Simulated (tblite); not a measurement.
# IPEA1-xTB run of [BH4O4]− (SMILES O[B-](O)(O)O)

What is the vertical singlet–triplet gap of [BH4O4]− at IPEA1-xTB? 

Program for the calculation: tblite 0.8.0.

9 further runs of the same task are left out: 9 set aside as unsound or not needed.

## Step 1: The structure to begin with

[BH4O4]− has 9 atoms, charge -1, and is taken as a singlet. As SMILES, `O[B-](O)(O)O`. The shape is that of a GFN2-xTB optimisation. This is one conformer, not always the lowest.

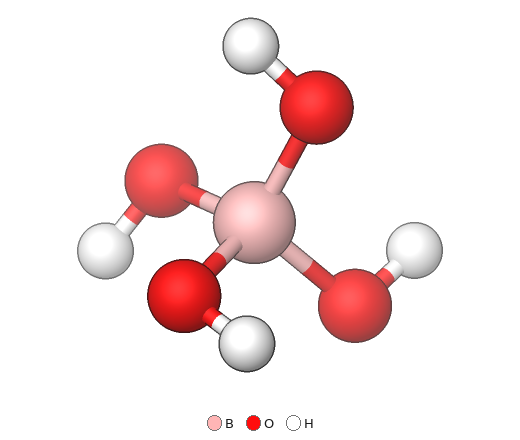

Viewed from a chosen angle; boron pink, oxygen red, hydrogen white.

## Step 2: Energy and gradient at IPEA1-xTB

Input file input.xyz:

```xyz
9

B      0.001980     0.000190    -0.002420
O      0.002120     0.021100     1.483390
H     -0.871520     0.309310     1.740120
O      1.416260     0.001090    -0.458040
H      1.875840     0.606280     0.120420
O     -0.754300     1.187720    -0.475530
H     -0.991820     1.001630    -1.381490
O     -0.656680    -1.209670    -0.558520
H     -0.021870    -1.917660    -0.467920
```

Input file calc.py:

```python
import json
import numpy as np
from ase.io import read
from tblite.ase import TBLite
from ase.units import Debye

molecule = read("input.xyz")
start = molecule.get_positions()

molecule.calc = TBLite(
    method="IPEA1-xTB",
    charge=-1,
    multiplicity=1,
    accuracy=0.1,
    spin_polarization=1.0,
)
print(f"Energy: {molecule.get_potential_energy():.6f} eV")
print(f"Dipole: {np.linalg.norm(molecule.get_dipole_moment()) / Debye:.4f} D")
for a, q in zip(molecule, molecule.get_charges()):
    print(f"{a.symbol}{a.index + 1} {q:+.4f}")
print("Forces (eV/angstrom):")
for a, F in zip(molecule, molecule.get_forces()):
    print(f"{a.symbol:<2} {F[0]:11.6f} {F[1]:11.6f} {F[2]:11.6f}")
json.dump(dict(energy=molecule.get_potential_energy(), forces=molecule.get_forces().tolist(), dipole=molecule.get_dipole_moment().tolist(), charges=molecule.get_charges().tolist(),
               symbols=molecule.get_chemical_symbols(), start=start.tolist(), final=molecule.positions.tolist()), open("results.json", "w"))
```

Started as:

```sh
python calc.py
```

The log of the run:

```text
------------------------------------------------------------
  cycle        total energy    energy error   density error
------------------------------------------------------------
      1     -22.73034835566  -2.2867375E+01   4.1841261E-01
      2     -23.14522175369  -4.1487340E-01   2.0834859E-01
      3     -23.15568056427  -1.0458811E-02   9.8163054E-02
      4     -23.16567343431  -9.9928700E-03   1.4155496E-02
      5     -23.16673113822  -1.0577039E-03   6.9692758E-03
      6     -23.16724018818  -5.0904996E-04   1.0712087E-03
      7     -23.16725023126  -1.0043080E-05   9.2451553E-05
      8     -23.16725029963  -6.8369321E-08   2.9542926E-06
      9     -23.16725029968  -5.2690297E-11   1.8099949E-06
------------------------------------------------------------

 total:                                   0.007 sec
Energy: -630.412991 eV
Dipole: 0.0567 D
B1 +0.0823
O2 -0.4358
H3 +0.1650
O4 -0.4357
H5 +0.1649
O6 -0.4355
H7 +0.1652
O8 -0.4354
H9 +0.1650
Forces (eV/angstrom):
B     0.014230   -0.007926   -0.006719
O    -0.171321    0.023792   -1.050836
H    -0.355373    0.069262    0.972245
O    -0.980052    0.122938    0.433936
H     0.997184    0.279512   -0.075461
O     0.533284   -0.899656    0.177720
H    -0.489342    0.648759   -0.657426
O     0.613213    0.750900    0.448703
H    -0.161822   -0.987581   -0.242162
```

It took 0.93 s on 1 thread of Intel Xeon at 2.70GHz, shared host; peak memory 0.091 GiB.

## Step 3: The triplet

Input file start.xyz:

```xyz
9
start geometry
B      0.001980     0.000190    -0.002420
O      0.002120     0.021100     1.483390
H     -0.871520     0.309310     1.740120
O      1.416260     0.001090    -0.458040
H      1.875840     0.606280     0.120420
O     -0.754300     1.187720    -0.475530
H     -0.991820     1.001630    -1.381490
O     -0.656680    -1.209670    -0.558520
H     -0.021870    -1.917660    -0.467920
```

Input file job.py:

```python
"""IPEA1-xTB energy and gradient"""
import json
import numpy as np
from tblite.interface import Calculator
from tblite.interface import symbols_to_numbers

symbols = list(map(str, np.loadtxt("start.xyz", skiprows=2, usecols=0, dtype=str, ndmin=1)))
numbers = np.array(symbols_to_numbers(symbols))
positions = np.loadtxt("start.xyz", skiprows=2, usecols=(1, 2, 3), ndmin=2) / 0.529177210903

tb = Calculator("IPEA1-xTB", numbers, positions, charge=-1, uhf=2)
tb.set("accuracy", 0.1)
tb.add("spin-polarization", 1.0)
wfn = tb.singlepoint()

print(f"E(total): {wfn.get('energy') * 2625.4996:.8f} kJ/mol")
eps = np.atleast_2d(wfn.get("orbital-energies")) * 27.211386
occ = np.atleast_2d(wfn.get("orbital-occupations"))
filled = occ.sum(axis=0) if eps.shape[0] == 1 else occ[0]
homo = np.nonzero(filled > 0.5)[0].max()
print("  MO   occupation   energy/eV")
for i in range(max(0, homo - 4), min(eps.shape[1], homo + 5)):
    print(f"{i + 1:4d} {filled[i]:10.4f} {eps[0, i]:12.4f}")
mu = wfn.get("dipole") * 2.541746
print(f"dipole: {np.linalg.norm(mu):.4f} D, components " + " ".join(f"{c:.4f}" for c in mu))
q = wfn.get("charges")
g = wfn.get("gradient")
print("atom     charge      dE/dx        dE/dy        dE/dz   (Eh/bohr)")
for i, s in enumerate(symbols):
    print(f"{s:<2}{i + 1:<3} {q[i]:9.4f} {g[i, 0]:12.7f} {g[i, 1]:12.7f} {g[i, 2]:12.7f}")
print(f"gradient norm {np.linalg.norm(g):.6f} Eh/bohr")
out = {k: np.asarray(wfn.get(k)).tolist() for k in ("energy", "gradient", "charges", "dipole", "orbital-energies", "orbital-occupations")}
out.update(symbols=symbols, positions=(positions * 0.529177210903).tolist())
json.dump(out, open("results.json", "w"))
```

Started as:

```sh
python job.py
```

The log of the run:

```text
------------------------------------------------------------
  cycle        total energy    energy error   density error
------------------------------------------------------------
      1     -22.51126197416  -2.2648289E+01   3.8431160E-01
      2     -22.89222118940  -3.8095922E-01   2.1749705E-01
      3     -22.75491037700   1.3731081E-01   1.7900582E-01
      4     -22.57519348880   1.7971689E-01   1.7353663E-01
      5     -22.88277404347  -3.0758055E-01   1.0081060E-01
      6     -22.89376122389  -1.0987180E-02   7.9476016E-02
      7     -22.94250021271  -4.8738989E-02   3.3941871E-02
      8     -22.88731627928   5.5183933E-02   1.0538339E-01
      9     -22.90033425537  -1.3017976E-02   9.3442882E-02
     10     -22.87992051596   2.0413739E-02   1.1175389E-01
     11     -22.92835455795  -4.8434042E-02   6.0051379E-02
     12     -22.93387695561  -5.5223977E-03   5.1073923E-02
     13     -22.94758764869  -1.3710693E-02   1.0981322E-02
     14     -22.94812454851  -5.3689982E-04   4.2833388E-03
     15     -22.94807991289   4.4635620E-05   5.0005901E-03
     16     -22.94821067611  -1.3076322E-04   9.0524230E-04
     17     -22.94821274309  -2.0669822E-06   6.0273790E-04
     18     -22.94821449310  -1.7500014E-06   1.9423216E-04
     19     -22.94821459608  -1.0298360E-07   1.3038120E-04
     20     -22.94821466750  -7.1417336E-08   6.4093832E-05
     21     -22.94821468917  -2.1669980E-08   1.4131542E-05
     22     -22.94821468962  -4.5326232E-10   9.9114730E-06
     23     -22.94821468975  -1.2960300E-10   8.5449311E-06
     24     -22.94821469009  -3.4314951E-10   3.3343259E-06
     25     -22.94821469015  -5.8204108E-11   7.9842090E-07
------------------------------------------------------------

 total:                                   0.014 sec
E(total): -60250.52848970 kJ/mol
  MO   occupation   energy/eV
  13     1.0000      -9.4196
  14     1.0000      -8.6521
  15     1.0000      -8.6103
  16     1.0000      -8.6069
  17     1.0000      -1.9092
  18     0.0000       1.3151
  19     0.0000       1.3314
  20     0.0000       1.9887
  21     0.0000       2.2409
dipole: 0.0370 D, components -0.0215 0.0013 0.0301
atom     charge      dE/dx        dE/dy        dE/dz   (Eh/bohr)
B 1      0.1358   -0.0000717    0.0000181    0.0001577
O 2     -0.3479    0.0078989    0.0079254    0.0244630
H 3      0.0645    0.0068701   -0.0020268   -0.0191577
O 4     -0.3494    0.0242716   -0.0106191   -0.0053211
H 5      0.0652   -0.0197693   -0.0050440    0.0010564
O 6     -0.3490   -0.0202577    0.0175891   -0.0003228
H 7      0.0654    0.0102608   -0.0124278    0.0127855
O 8     -0.3500   -0.0121382   -0.0147487   -0.0188756
H 9      0.0654    0.0029356    0.0193339    0.0052146
gradient norm 0.067553 Eh/bohr
```

It took 0.18 s on 1 thread of Intel Xeon at 2.70GHz, shared host.

## Step 4: Results

Level: IPEA1-xTB.

```
                                        quantity         value
                           singlet: total energy  -23.16725 Eh
               singlet: largest force on an atom    1.079 eV/Å
                           triplet: total energy  -22.94821 Eh
  triplet: HOMO energy (as the program lists it)      -1.91 eV
  triplet: LUMO energy (as the program lists it)       1.32 eV
               triplet: largest force on an atom    1.390 eV/Å
vertical energy of the triplet above the singlet      5.960 eV
```

What this shows: At this shape the triplet lies 5.96 eV (137 kcal/mol) above the singlet. For an anion a state so high probably lies above electron detachment. The largest force (singlet) is 1.08 eV/Å: the shape isn't a stationary point for this species at this level.
